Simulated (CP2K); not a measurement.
# TiO2 (titanium dioxide) at Pade/SZV-MOLOPT-SR-GTH (core potential)

Aim: the vertical singlet–triplet gap of TiO2 (titanium dioxide) at Pade/SZV-MOLOPT-SR-GTH (core potential), from 2 runs. 

The calculation is run with CP2K 2026.2.

1 further run of the same task is left out (set aside as unsound or not needed).

## 1. The structure to begin with

TiO2 has 3 atoms, charge 0, and is taken as a singlet. SMILES: `[O]=[Ti]=[O]`. The coordinates come from a PBE0-D4/def2-TZVP relaxation.

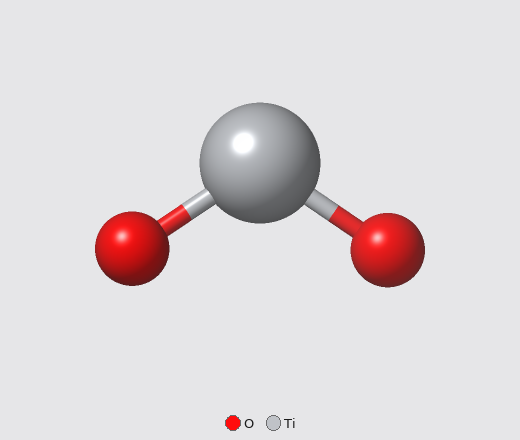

Viewed from a chosen angle; oxygen red, titanium light grey.

## 2. A single-point energy at Pade/SZV-MOLOPT-SR-GTH (core potential)

calc.inp reads:

```
&GLOBAL
   PROJECT_NAME calc
   RUN_TYPE ENERGY
   PRINT_LEVEL MEDIUM
&END GLOBAL

&FORCE_EVAL
   METHOD QS
   &DFT
      BASIS_SET_FILE_NAME BASIS_MOLOPT
      POTENTIAL_FILE_NAME GTH_POTENTIALS
      CHARGE 0
      MULTIPLICITY 1
      &QS
         METHOD GPW
         EPS_DEFAULT 1.0E-10
      &END QS
      &MGRID
         CUTOFF 400
         REL_CUTOFF 50
         NGRIDS 4
      &END MGRID
      &POISSON
         PERIODIC NONE
         POISSON_SOLVER MULTIPOLE
      &END POISSON
      &SCF
         SCF_GUESS ATOMIC
         EPS_SCF 1.0E-06
         MAX_SCF 30
         &OT ON
            MINIMIZER DIIS
            PRECONDITIONER FULL_SINGLE_INVERSE
         &END OT
         &OUTER_SCF
            EPS_SCF 1.0E-06
            MAX_SCF 8
         &END OUTER_SCF
      &END SCF
      ! functional
      &XC
         &XC_FUNCTIONAL PADE
         &END XC_FUNCTIONAL
      &END XC
      ! extra output
      &PRINT
         &MOMENTS
            PERIODIC F
            REFERENCE COM
            MAX_MOMENT 1
         &END MOMENTS
         &MO_CUBES
            NLUMO 1
            NHOMO -1
            WRITE_CUBE F
         &END MO_CUBES
         &HIRSHFELD OFF
         &END HIRSHFELD
      &END PRINT
   &END DFT
   ! atoms, cell and kinds
   &SUBSYS
      ! box in angstrom
      &CELL
         ABC [angstrom] 9 8.4 8.2
         PERIODIC NONE
      &END CELL
      &COORD
         SCALED T
         O    0.60983889   0.58457143   0.57443902
         Ti   0.52250556   0.41542857   0.56065854
         O    0.39016111   0.42200000   0.42556098
      &END COORD
      &KIND O
         BASIS_SET SZV-MOLOPT-SR-GTH-q6
         POTENTIAL GTH-PADE-q6
      &END KIND
      &KIND Ti
         BASIS_SET SZV-MOLOPT-SR-GTH-q12
         POTENTIAL GTH-PADE-q12
      &END KIND
   &END SUBSYS
&END FORCE_EVAL
```

The run is started by

```sh
$ OMP_NUM_THREADS=1 cp2k.psmp calc.inp > calc.out
```

Log:

```text
CP2K| version string:                                       CP2K version 2026.2
[...]
 GLOBAL| Method name                                                        CP2K
[...]
 GLOBAL| Run type                                                         ENERGY
[...]
 DFT| Spin restricted Kohn-Sham (RKS) calculation                            RKS
 DFT| Multiplicity                                                             1
[...]
 DFT| Charge                                                                   0
[...]
 FUNCTIONAL| PADE:
 QS| Method:                                                                 GPW
[...]
 QS| Density cutoff [a.u.]:                                                200.0
[...]
 QS| Relative density cutoff [a.u.]:                                        25.0
[...]
                             - Atoms:                                          3
[...]
                             - Spherical basis functions:                     18
[...]
 Number of electrons:                                                         24
[...]
     1 OT DIIS     0.80E-01    0.2     0.41007420       -87.8770307237 -8.79E+01
[...]
    28 OT DIIS     0.80E-01    0.2     0.00000091       -90.0582991922 -8.67E-12
  *** SCF run converged in    28 steps ***
[...]
  Overlap energy of the core charge distribution:               0.00000000055748
  Self energy of the core charge distribution:               -188.92296424434807
  Core Hamiltonian energy:                                     51.98958914055472
  Hartree energy:                                              61.09994635471096
  Exchange-correlation energy:                                -14.22487044363812
  Total energy:                                               -90.05829919216299
[...]
                     Mulliken Population Analysis
 #  Atom  Element  Kind  Atomic population                           Net charge
       1     O        1          6.495616                             -0.495616
       2     Ti       2         11.008716                              0.991284
       3     O        1          6.495668                             -0.495668
 # Total charge                             24.000000                 -0.000000
[...]
  Dipole moment [Debye]
    X=  0.1354222E+01 Y= -0.4938327E+01 Z=  0.3330655E+01  Total=      6.1085393
[...]
 HOMO - LUMO gap [eV] :    1.821096
 ENERGY| Total FORCE_EVAL ( QS ) energy [hartree]            -90.058299192162991
[...]
```

Run time: 15 s. Hardware: 1 thread of Arm Neoverse V1, shared host; peak memory 0.54 GiB.

## 3. The triplet

calc.inp reads:

```
&GLOBAL
 PROJECT_NAME calc
 RUN_TYPE ENERGY
 PRINT_LEVEL MEDIUM
&END GLOBAL

&FORCE_EVAL
 METHOD QS
 &DFT
  BASIS_SET_FILE_NAME BASIS_MOLOPT
  POTENTIAL_FILE_NAME GTH_POTENTIALS
  MULTIPLICITY 3
  UNRESTRICTED_KOHN_SHAM T
  ! Quickstep
  &QS
   METHOD GPW
   EPS_DEFAULT 1.0E-10
  &END QS
  &MGRID
   CUTOFF 400
   REL_CUTOFF 50
   NGRIDS 4
  &END MGRID
  ! cluster boundary conditions
  &POISSON
   PERIODIC NONE
   POISSON_SOLVER MULTIPOLE
  &END POISSON
  &SCF
   SCF_GUESS ATOMIC
   EPS_SCF 1.0E-06
   MAX_SCF 50
   &OT
    MINIMIZER DIIS
    PRECONDITIONER FULL_SINGLE_INVERSE
   &END OT
   &OUTER_SCF
    EPS_SCF 1.0E-06
    MAX_SCF 10
   &END OUTER_SCF
  &END SCF
  &XC
   &XC_FUNCTIONAL PADE
   &END XC_FUNCTIONAL
  &END XC
  &PRINT
   &MOMENTS
    PERIODIC F
    REFERENCE COM
    MAX_MOMENT 1
   &END MOMENTS
   &MO_CUBES
    NLUMO 3
    NHOMO -1
    WRITE_CUBE F
   &END MO_CUBES
   &HIRSHFELD OFF
   &END HIRSHFELD
  &END PRINT
 &END DFT
 ! structure
 &SUBSYS
  ! vacuum box
  &CELL
   ABC 9 8.4 8.2
   PERIODIC NONE
  &END CELL
  &COORD
   O      0.921000     0.928800     0.444600
   Ti     0.135000    -0.492000     0.331600
   O     -1.056100    -0.436800    -0.776200
  &END COORD
  &TOPOLOGY
   &CENTER_COORDINATES
   &END CENTER_COORDINATES
  &END TOPOLOGY
  &KIND O
   BASIS_SET SZV-MOLOPT-SR-GTH-q6
   POTENTIAL GTH-PADE-q6
  &END KIND
  &KIND Ti
   BASIS_SET SZV-MOLOPT-SR-GTH-q12
   POTENTIAL GTH-PADE-q12
  &END KIND
 &END SUBSYS
&END FORCE_EVAL
```

The run is started by

```sh
$ OMP_NUM_THREADS=1 cp2k.psmp -i calc.inp -o calc.out
```

Log:

```text
CP2K| version string:                                       CP2K version 2026.2
[...]
 GLOBAL| Method name                                                        CP2K
[...]
 GLOBAL| Run type                                                         ENERGY
[...]
 DFT| Spin unrestricted (spin-polarized) Kohn-Sham calculation               UKS
 DFT| Multiplicity                                                             3
[...]
 DFT| Charge                                                                   0
[...]
 FUNCTIONAL| PADE:
 QS| Method:                                                                 GPW
[...]
 QS| Density cutoff [a.u.]:                                                200.0
[...]
 QS| Relative density cutoff [a.u.]:                                        25.0
[...]
                             - Atoms:                                          3
[...]
                             - Spherical basis functions:                     18
[...]
 Number of electrons:                                                         13
[...]
     1 OT DIIS     0.80E-01    0.5     0.22062220       -87.6803449587 -8.77E+01
[...]
    14 OT DIIS     0.80E-01    0.5     0.00000072       -89.9798462775 -2.99E-11
  *** SCF run converged in    14 steps ***
[...]
  Overlap energy of the core charge distribution:               0.00000000055748
  Self energy of the core charge distribution:               -188.92296424434807
  Core Hamiltonian energy:                                     51.57972145039642
  Hartree energy:                                              61.46379466777530
  Exchange-correlation energy:                                -14.10039815184855
  Total energy:                                               -89.97984627746740
[...]
                     Mulliken Population Analysis
 #  Atom  Element  Kind  Atomic population (alpha,beta) Net charge  Spin moment
       1     O        1         3.470281     2.921710    -0.391991     0.548571
       2     Ti       2         6.059146     5.157583     0.783271     0.901563
       3     O        1         3.470573     2.920707    -0.391280     0.549866
 # Total charge and spin       13.000000    11.000000     0.000000     2.000000
[...]
  Dipole moment [Debye]
    X=  0.1041743E+01 Y= -0.3814020E+01 Z=  0.2567129E+01  Total=      4.7140350
[...]
 HOMO - LUMO gap [eV] :    0.691834
 ENERGY| Total FORCE_EVAL ( QS ) energy [hartree]            -89.979846277467402
[...]
```

It took 63 s on 1 thread of Arm Neoverse V1, shared host; peak memory 0.59 GiB.

## 4. What came out

At Pade/SZV-MOLOPT-SR-GTH (core potential):

| quantity | value |
| --- | --- |
| singlet: total energy | -90.05830 Eh |
| singlet: dipole moment | 6.11 D |
| singlet: HOMO energy | -4.29 eV |
| singlet: LUMO energy | -2.47 eV |
| singlet: HOMO–LUMO gap | 1.82 eV |
| triplet: total energy | -89.97985 Eh |
| triplet: dipole moment | 4.71 D |
| triplet: HOMO energy (highest over α and β) | -3.03 eV |
| triplet: ⟨S²⟩ | 2.004 |
| vertical energy of the triplet above the singlet | 2.135 eV |

At this shape the triplet lies 2.13 eV (49 kcal/mol) above the singlet. In a minimal basis such a difference can be off by several eV, whatever the method.
